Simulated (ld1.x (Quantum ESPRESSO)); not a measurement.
# I: generating and testing an ultrasoft potential

Do these settings give a usable potential? It is generated, then checked for transferability, scattering, ghosts and hardness.

The numbers are computed with ld1.x (Quantum ESPRESSO) 7.5 (PBE, scalar-relativistic, spin-unpolarised reference atom).

## 1. The atom and the settings

The settings as typed:

```json
{
 "element": "iodine (I, Z = 53)",
 "type": "ultrasoft",
 "frozen core": "[Kr]",
 "valence charge": "17",
 "reference configuration": "4d10 5s2 5p5",
 "partial waves": "5s (bound): rcut 1.40, rcutus 1.60 bohr; 5s channel at -0.4 Ry: rcut 1.40, rcutus 1.60 bohr; 5p (bound): rcut 1.65, rcutus 1.90 bohr; 5p channel at 1.25 Ry: rcut 1.65, rcutus 1.90 bohr; 4d (bound): rcut 1.20, rcutus 1.55 bohr; 4d channel at -3.15 Ry: rcut 1.20, rcutus 1.55 bohr",
 "local potential": "all-electron potential smoothed inside 1.80 bohr (lloc = -1)",
 "core correction": "a·sin(br)/r model core inside 1.30 bohr",
 "augmentation charge": "PSQ, inside the norm-conserving radii"
}
```

## 2. The generation run

I.in

```
 &input
   title='I', zed=53., rel=1, dft='PBE', iswitch=3,
   config='[Kr] 4d10 5s2 5p5',
   nld=3, rlderiv=2.05, eminld=-6.0, emaxld=5.0, deld=0.02
 /
 &inputp
   pseudotype=3, tm=.true., lloc=-1, rcloc=1.80,
   nlcc=.true., rcore=1.30,
   which_augfun='PSQ', rmatch_augfun_nc=.true.,
   file_pseudopw='I.UPF', file_wfcaegen='ae.wfc', file_wfcncgen='nc.wfc', file_beta='beta', file_chi='chi', file_wfcusgen='us.wfc'
 /
6
5S  1  0   2.00   0.00  1.40  1.60  0.0
5S  1  0   0.00  -0.40  1.40  1.60  0.0
5P  2  1   5.00   0.00  1.65  1.90  0.0
5P  2  1   0.00   1.25  1.65  1.90  0.0
4D  3  2  10.00   0.00  1.20  1.55  0.0
4D  3  2   0.00  -3.15  1.20  1.55  0.0
 &test
   configts(1)='4d10 5s2 5p5'
 /
```

Command:

```
$ ld1.x < I.in > I.out
```

The output, I.out (without the banner and most projector matrices):

```text
     Program LD1 v.7.5
     --------------------------- All-electron run ----------------------------

     I
     scalar relativistic calculation

     atomic number is 53.00
     dft =PBE   lsd =0 sic =0 latt =0  beta=0.20 tr2=1.0E-14
     Exchange-correlation= PBE
                           (   1   4   3   4   0   0   0)
     mesh =1247 r(mesh) =  99.95380 a.u. xmin = -7.00 dx = 0.01250
     1 Ry =  13.60569312 eV, c = 137.03599908

     n l     nl                  e(Ry)          e(Ha)          e(eV)
     1 0     1S 1( 2.00)     -2424.3583     -1212.1792    -32985.0753
     2 0     2S 1( 2.00)      -374.5694      -187.2847     -5096.2757
     2 1     2P 1( 6.00)      -336.1798      -168.0899     -4573.9590
     3 0     3S 1( 2.00)       -75.5998       -37.7999     -1028.5883
     3 1     3P 1( 6.00)       -63.1611       -31.5805      -859.3504
     4 0     4S 1( 2.00)       -13.2735        -6.6367      -180.5947
     4 1     4P 1( 6.00)        -9.3762        -4.6881      -127.5694
     3 2     3D 1(10.00)       -44.5378       -22.2689      -605.9680
     4 2     4D 1(10.00)        -3.6954        -1.8477       -50.2791
     5 0     5S 1( 2.00)        -1.2794        -0.6397       -17.4072
     5 1     5P 1( 5.00)        -0.5208        -0.2604        -7.0858

     final scf error:  6.9E-15 reached in  24 iterations

     Etot =  -14232.800439 Ry,   -7116.400219 Ha, -193647.115053 eV

     Ekin =   14939.887313 Ry,    7469.943657 Ha,  203267.522078 eV
     Encl =  -34438.631382 Ry,  -17219.315691 Ha, -468561.450163 eV
     Eh   =    5627.968328 Ry,    2813.984164 Ha,   76572.409982 eV
     Exc  =    -362.024698 Ry,    -181.012349 Ha,   -4925.596949 eV

     normalization and overlap integrals

     s(1S/1S) =  1.000000  <r> =   0.0272  <r2> =    0.0010  r(max) =   0.0175
     s(2S/2S) =  1.000000  <r> =   0.1172  <r2> =    0.0162  r(max) =   0.0995
     s(2P/2P) =  1.000000  <r> =   0.1025  <r2> =    0.0128  r(max) =   0.0794
     s(3S/3S) =  1.000000  <r> =   0.3141  <r2> =    0.1127  r(max) =   0.2843
     s(3P/3P) =  1.000000  <r> =   0.3121  <r2> =    0.1130  r(max) =   0.2807
     s(4S/4S) =  1.000000  <r> =   0.7400  <r2> =    0.6185  r(max) =   0.6820
     s(4P/4P) =  1.000000  <r> =   0.7920  <r2> =    0.7147  r(max) =   0.7169
     s(3D/3D) =  1.000000  <r> =   0.2886  <r2> =    0.0986  r(max) =   0.2327
     s(4D/4D) =  1.000000  <r> =   0.9213  <r2> =    0.9944  r(max) =   0.7825
     s(5S/5S) =  1.000000  <r> =   1.9657  <r2> =    4.3827  r(max) =   1.6984
     s(5P/5P) =  1.000000  <r> =   2.4752  <r2> =    7.0926  r(max) =   2.0233

     ------------------------ End of All-electron run ------------------------

     --------------------- Generating US pseudopotential ---------------------

      Generating local potential from pseudized AE potential:
      Matching radius rcloc =   1.8000

      Local pseudo, rcloc= 1.786 Estimated cut-off energy=     7.81 Ry

      Computing core charge for nlcc:

       r > 1.31 : true rho core
       r < 1.31 : rho core = a sin(br)/r    a=   3.76  b=   2.12

      Integrated core pseudo-charge :   2.79
      Wfc-us  5S rcutus= 1.616  Estimated cut-off energy=    16.57 Ry
      Wfc-us  5S rcutus= 1.616  Estimated cut-off energy=    17.66 Ry
      Wfc-us  5P rcutus= 1.877  Estimated cut-off energy=    20.83 Ry
      Wfc-us  5P rcutus= 1.877  Estimated cut-off energy=    23.59 Ry
      Wfc-us  4D rcutus= 1.537  Estimated cut-off energy=    51.46 Ry
      Wfc-us  4D rcutus= 1.537  Estimated cut-off energy=    59.95 Ry

     Q pseudized with Bessel functions
     Expected ecutrho=     282.5493 due to l1=  2   l2=  2

     ------------------- End of pseudopotential generation -------------------

     [... the all-electron block is printed once more ...]


     Computing logarithmic derivative in   2.06159
     Computing logarithmic derivative in   2.06159
     Computing the partial wave expansion
     R is outside the sphere for l=    0 j= 0.00
     R is outside the sphere for l=    0 j= 0.00
     R is outside the sphere for l=    1 j= 0.00
     R is outside the sphere for l=    1 j= 0.00
     R is outside the sphere for l=    2 j= 0.00
     R is outside the sphere for l=    2 j= 0.00

     ---------------------- Testing the pseudopotential ----------------------

     I
     scalar relativistic calculation

     atomic number is 53.00   valence charge is 17.00
     dft =PBE   lsd =0 sic =0 latt =0  beta=0.20 tr2=1.0E-14
     mesh =1247 r(mesh) =  99.95380 xmin = -7.00 dx = 0.01250

     n l     nl             e AE (Ry)        e PS (Ry)    De AE-PS (Ry)
     3 2     4D   1(10.00)       -3.69545       -3.69545        0.00000
     1 0     5S   1( 2.00)       -1.27940       -1.27941        0.00001
     2 1     5P   1( 5.00)       -0.52079       -0.52080        0.00000

     eps = 4.9E-15  iter =  3

     Etot =  -14232.800439 Ry,   -7116.400219 Ha, -193647.115053 eV
     Etotps =  -226.345328 Ry,    -113.172664 Ha,   -3079.585077 eV

     Ekin =      59.287743 Ry,      29.643871 Ha,     806.650837 eV
     Encl =    -452.041555 Ry,    -226.020777 Ha,   -6150.338672 eV
     Ehrt =     186.329557 Ry,      93.164778 Ha,    2535.142770 eV
     Ecxc =     -28.079421 Ry,     -14.039711 Ha,    -382.039987 eV
     (Ecc =      -3.076600 Ry,      -1.538300 Ha,     -41.859273 eV)
     Epseu=       8.158348 Ry,       4.079174 Ha,     110.999975 eV

     ---------------------- End of pseudopotential test ----------------------
```

Run time: 3.4 s. Hardware: 1 thread of Neoverse-N1, shared host. This counts the later configuration tests of the new file too.

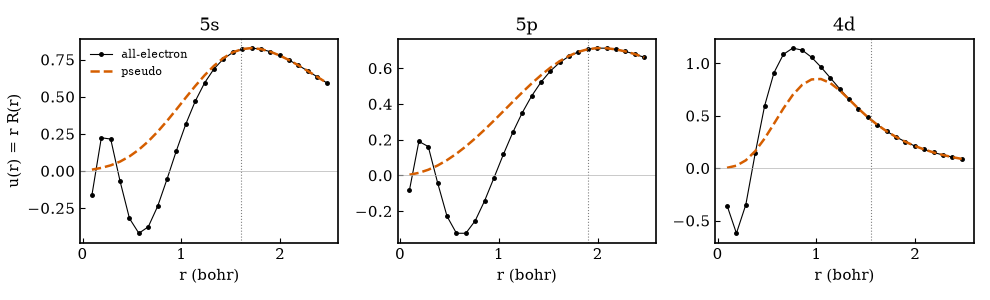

Bound waves of the atom and their pseudo partners (5s, 5p, 4d), with the matching radii dotted. The curves join 26 sampled radii, too few to resolve the innermost nodes.

## 3. Transferability test

I.test.in

```
 &input
   title='I', zed=53., rel=1, dft='PBE', iswitch=2,
   config='[Kr] 4d10 5s2 5p5'
 /
 &test
   file_pseudo='I.UPF', nconf=8,
   configts(1)='4d10 5s2 5p5',
   configts(2)='4d10 5s2 5p4',
   configts(3)='4d10 5s2 5p3',
   configts(4)='4d10 5s2 5p2',
   configts(5)='4d10 5s2 5p5.3',
   configts(6)='4d10 5s1 5p6',
   configts(7)='4d9 5s2 5p5',
   configts(8)='4d9 5s2 5p6'
 /
```

Command:

```
$ ld1.x < I.test.in > I.test.out
```

I.test.out, the pseudopotential blocks:

```text
     ---------------------- Testing the pseudopotential ----------------------

     I
     scalar relativistic calculation

     atomic number is 53.00   valence charge is 17.00
     dft =PBE   lsd =0 sic =0 latt =0  beta=0.20 tr2=1.0E-14
     mesh =1247 r(mesh) =  99.95380 xmin = -7.00 dx = 0.01250

     n l     nl             e AE (Ry)        e PS (Ry)    De AE-PS (Ry)
     3 2     4D   1(10.00)       -3.69545       -3.69545        0.00000
     1 0     5S   1( 2.00)       -1.27940       -1.27941        0.00001
     2 1     5P   1( 5.00)       -0.52079       -0.52080        0.00000

     eps = 4.9E-15  iter =  3

     Etot =  -14232.800439 Ry,   -7116.400219 Ha, -193647.115053 eV
     Etotps =  -226.345328 Ry,    -113.172664 Ha,   -3079.585077 eV

     Ekin =      59.287743 Ry,      29.643871 Ha,     806.650837 eV
     Encl =    -452.041555 Ry,    -226.020777 Ha,   -6150.338672 eV
     Ehrt =     186.329557 Ry,      93.164778 Ha,    2535.142770 eV
     Ecxc =     -28.079421 Ry,     -14.039711 Ha,    -382.039987 eV
     (Ecc =      -3.076600 Ry,      -1.538300 Ha,     -41.859273 eV)
     Epseu=       8.158348 Ry,       4.079174 Ha,     110.999975 eV

     ---------------------- End of pseudopotential test ----------------------

     ---------------------- Testing the pseudopotential ----------------------

     I
     [...]
     n l     nl             e AE (Ry)        e PS (Ry)    De AE-PS (Ry)
     3 2     4D   1(10.00)       -4.39627       -4.39760        0.00132
     1 0     5S   1( 2.00)       -1.92933       -1.92962        0.00029
     2 1     5P   1( 4.00)       -1.12812       -1.12819        0.00007

     eps = 2.7E-16  iter =  9

     Etot =  -14231.982320 Ry,   -7115.991160 Ha, -193635.983973 eV
     Etotps =  -225.526953 Ry,    -112.763476 Ha,   -3068.450508 eV
     dEtot_ae =       0.818119 Ry
     dEtot_ps =       0.818376 Ry,   Delta E=      -0.000256 Ry

     [...]
     ---------------------- End of pseudopotential test ----------------------

     ---------------------- Testing the pseudopotential ----------------------

     I
     [...]
     n l     nl             e AE (Ry)        e PS (Ry)    De AE-PS (Ry)
     3 2     4D   1(10.00)       -5.18798       -5.19179        0.00381
     1 0     5S   1( 2.00)       -2.64620       -2.64719        0.00100
     2 1     5P   1( 3.00)       -1.79929       -1.79968        0.00039

     eps = 2.1E-16  iter =  9

     Etot =  -14230.523651 Ry,   -7115.261826 Ha, -193616.137782 eV
     Etotps =  -224.067683 Ry,    -112.033841 Ha,   -3048.596128 eV
     dEtot_ae =       2.276787 Ry
     dEtot_ps =       2.277646 Ry,   Delta E=      -0.000858 Ry

     [...]
     ---------------------- End of pseudopotential test ----------------------

     ---------------------- Testing the pseudopotential ----------------------

     I
     [...]
     n l     nl             e AE (Ry)        e PS (Ry)    De AE-PS (Ry)
     3 2     4D   1(10.00)       -6.05451       -6.06227        0.00776  !
     1 0     5S   1( 2.00)       -3.41498       -3.41735        0.00237
     2 1     5P   1( 2.00)       -2.52054       -2.52167        0.00113

     eps = 8.7E-16  iter =  9

     Etot =  -14228.368071 Ry,   -7114.184035 Ha, -193586.809613 eV
     Etotps =  -221.910784 Ry,    -110.955392 Ha,   -3019.250025 eV
     dEtot_ae =       4.432368 Ry
     dEtot_ps =       4.434545 Ry,   Delta E=      -0.002176 Ry

     [...]
     ---------------------- End of pseudopotential test ----------------------

     ---------------------- Testing the pseudopotential ----------------------

     I
     [...]
     n l     nl             e AE (Ry)        e PS (Ry)    De AE-PS (Ry)
     3 2     4D   1(10.00)       -3.50690       -3.50669       -0.00022
     1 0     5S   1( 2.00)       -1.10122       -1.10119       -0.00002
     2 1     5P   1( 5.30)       -0.35438       -0.35438        0.00000

     eps = 6.4E-15  iter =  6

     Etot =  -14232.931472 Ry,   -7116.465736 Ha, -193648.897846 eV
     Etotps =  -226.476395 Ry,    -113.238197 Ha,   -3081.368327 eV
     dEtot_ae =      -0.131033 Ry
     dEtot_ps =      -0.131066 Ry,   Delta E=       0.000034 Ry

     [...]
     ---------------------- End of pseudopotential test ----------------------

     ---------------------- Testing the pseudopotential ----------------------

     I
     [...]
     n l     nl             e AE (Ry)        e PS (Ry)    De AE-PS (Ry)
     3 2     4D   1(10.00)       -3.79157       -3.79285        0.00128
     1 0     5S   1( 1.00)       -1.33222       -1.33254        0.00033
     2 1     5P   1( 6.00)       -0.55997       -0.56011        0.00014

     eps = 3.2E-15  iter = 10

     Etot =  -14232.034993 Ry,   -7116.017496 Ha, -193636.700626 eV
     Etotps =  -225.579728 Ry,    -112.789864 Ha,   -3069.168548 eV
     dEtot_ae =       0.765446 Ry
     dEtot_ps =       0.765601 Ry,   Delta E=      -0.000154 Ry

     [...]
     ---------------------- End of pseudopotential test ----------------------

     ---------------------- Testing the pseudopotential ----------------------

     I
     [...]
     n l     nl             e AE (Ry)        e PS (Ry)    De AE-PS (Ry)
     3 2     4D   1( 9.00)       -4.89422       -4.89674        0.00252
     1 0     5S   1( 2.00)       -2.08844       -2.09216        0.00372
     2 1     5P   1( 5.00)       -1.23376       -1.23607        0.00232

     eps = 6.3E-15  iter = 11

     Etot =  -14228.519390 Ry,   -7114.259695 Ha, -193588.868420 eV
     Etotps =  -222.061697 Ry,    -111.030848 Ha,   -3021.303300 eV
     dEtot_ae =       4.281049 Ry
     dEtot_ps =       4.283632 Ry,   Delta E=      -0.002583 Ry

     [...]
     ---------------------- End of pseudopotential test ----------------------

     ---------------------- Testing the pseudopotential ----------------------

     I
     [...]
     n l     nl             e AE (Ry)        e PS (Ry)    De AE-PS (Ry)
     3 2     4D   1( 9.00)       -4.16832       -4.16745       -0.00088
     1 0     5S   1( 2.00)       -1.41343       -1.41568        0.00225
     2 1     5P   1( 6.00)       -0.59878       -0.60005        0.00127

     eps = 7.7E-15  iter = 13

     Etot =  -14229.429642 Ry,   -7114.714821 Ha, -193601.253019 eV
     Etotps =  -222.973988 Ry,    -111.486994 Ha,   -3033.715654 eV
     dEtot_ae =       3.370797 Ry
     dEtot_ps =       3.371340 Ry,   Delta E=      -0.000543 Ry

     [...]
     ---------------------- End of pseudopotential test ----------------------
```

Excitation and ionisation energies from 4d10 5s2 5p5, with the error of the potential. The frozen-core shift comes from a second all-electron run, not shown, with the core orbitals held at their reference shape; it is that run's ΔE less the relaxed one.

| valence configuration | charge | ΔE all-electron (eV) | error AE − PS (meV) | frozen-core shift (meV) |
| --- | --- | --- | --- | --- |
| 4d10 5s2 5p4 | +1 | 11.131 | -3.5 | +2.3 |
| 4d10 5s2 5p3 | +2 | 30.977 | -12 | +7.1 |
| 4d10 5s2 5p2 | +3 | 60.305 | -30 | +16 |
| 4d10 5s2 5p5.3 | -0.3 | -1.783 | +0.5 | -0.3 |
| 4d10 5s1 5p6 | 0 | 10.414 | -2.1 | +0.5 |
| 4d9 5s2 5p5 | +1 | 58.247 | -35 | +181 |
| 4d9 5s2 5p6 | 0 | 45.862 | -7.4 | +169 |

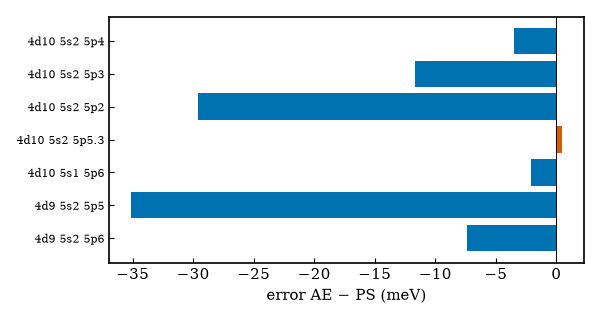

Error of the potential in each test configuration.

## 4. Logarithmic derivatives

Taken from the files of the generation run. The phase is arctan(r·u′/u) with u = r·R, unwrapped, with energies in Ry. A pole is an energy at which the radial function vanishes at the test radius. The pseudo phase is shifted by a multiple of π to meet the all-electron one at the reference energy. Levels narrower than the energy grid can be missing from the poles. The last column is the largest difference on the grid between −1 and +1 Ry.

| channel | radius (bohr) | reference (Ry) | poles AE | poles PS | window around the reference with phases within 0.05 rad (Ry) | largest difference near zero (rad) |
| --- | --- | --- | --- | --- | --- | --- |
| s | 2.06 | -1.28 | 1.52 | -3.33, 1.53 | above -3.3 | 0.000 |
| p | 2.06 | -0.52 | 3.41 | 3.38 | the whole range | 0.000 |
| d | 2.06 | -3.70 | -3.56 | -3.56 | the whole range | 0.000 |

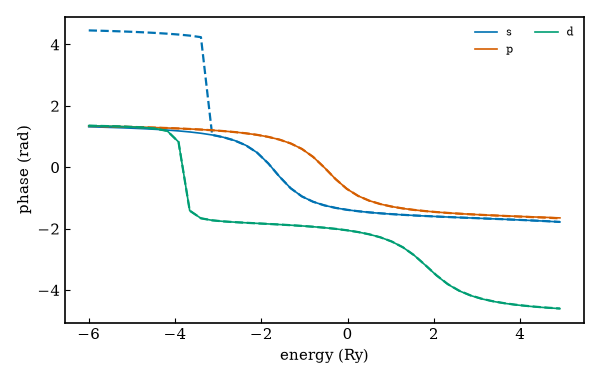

All-electron (solid) and pseudo (dashed) phases against energy.

## 5. Plane-wave convergence, by spherical Bessel functions

A separate test, outside the generator: the pseudo-atom's Hamiltonian at the reference potential is diagonalised in spherical Bessel functions j_l(qr) that vanish at 20 bohr, with q² up to the cutoff.

All-electron valence levels (Ry): 5s -1.2794, 5p -0.5208, 4d -3.6955. The lowest levels of each channel (Ry) by cutoff; the last column sums, over occupied levels, occupation times the distance from the level at 400 Ry. A positive value at high cutoff is not a bound level.

| cutoff (Ry) | s #1 | s #2 | p #1 | d #1 | f #1 | Σ f·Δε (mRy) |
| --- | --- | --- | --- | --- | --- | --- |
| 8 | -1.2811 | -0.0433 | -0.5184 | -0.6125 | 0.1154 | 30846.5 |
| 15 | -1.2943 | -1.2141 | -0.5208 | -2.1964 | 0.1154 | 15021.9 |
| 25 | -2.7139 | -1.2789 | -0.5210 | -3.3882 | 0.1154 | 3075.8 |
| 40 | -2.8931 | -1.2796 | -0.5211 | -3.6881 | 0.1154 | 74.9 |
| 50 | -2.8933 | -1.2797 | -0.5211 | -3.6941 | 0.1154 | 14.2 |
| 70 | -2.8937 | -1.2798 | -0.5211 | -3.6951 | 0.1154 | 3.8 |
| 100 | -2.8943 | -1.2798 | -0.5211 | -3.6954 | 0.1154 | 1.1 |
| 110 | -2.8944 | -1.2798 | -0.5211 | -3.6954 | 0.1154 | 0.6 |
| 140 | -2.8945 | -1.2798 | -0.5211 | -3.6955 | 0.1154 | 0.3 |
| 400 | -2.8946 | -1.2798 | -0.5211 | -3.6955 | 0.1154 | 0.0 |

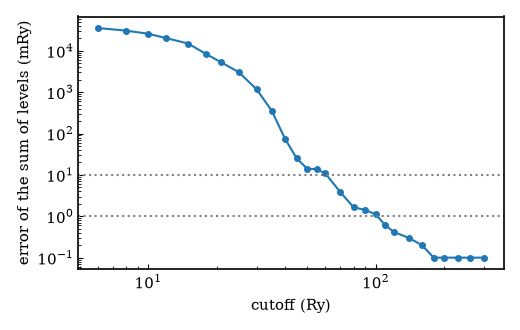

Occupation-weighted error of the valence levels against the cutoff; the dotted lines mark 10 and 1 mRy.

The sum stays within 10 mRy from 70 Ry and within 1 mRy from 110 Ry. The sum leaves out empty levels, which can need more. Ghost test: ghost state, bound below the all-electron valence or empty levels of the same l: s at -39.4 eV.

## 6. Outcome

```
                                                quantity                     value
               cutoffs for 10 and 1 mRy, occupied levels          70 Ry and 110 Ry
                                            bound ghosts            s at -39.38 eV
                            largest test error (AE − PS)  -35 meV, for 4d9 5s2 5p5
largest phase difference near zero energy, channels read                 0.000 rad
         lowest eigenvalue of the overlap (Bessel basis)                 0.522 (p)
               density cutoff estimated by the generator                    283 Ry
```

**Reading.** A bound ghost (s) makes it unfit for use: electrons can fall into a state that the atom doesn't have. By total energies transferability is fair: the largest error is 35 meV on 58.2 eV, for 4d9 5s2 5p5. That test lies far up in energy; among those under 40 eV, nearer to bonding, the largest error is 12 meV. The potential is of middling hardness: the looser tolerance needs 70 Ry. The slowest occupied level is 4d: taken alone it needs 70 Ry to come within 1 mRy, against 25 Ry for 5s. Near zero energy the phases of the channels with partial waves agree within 0.001 rad. The pseudo curves have a pole with no partner nearby in the atom's: s at -3.33 Ry.
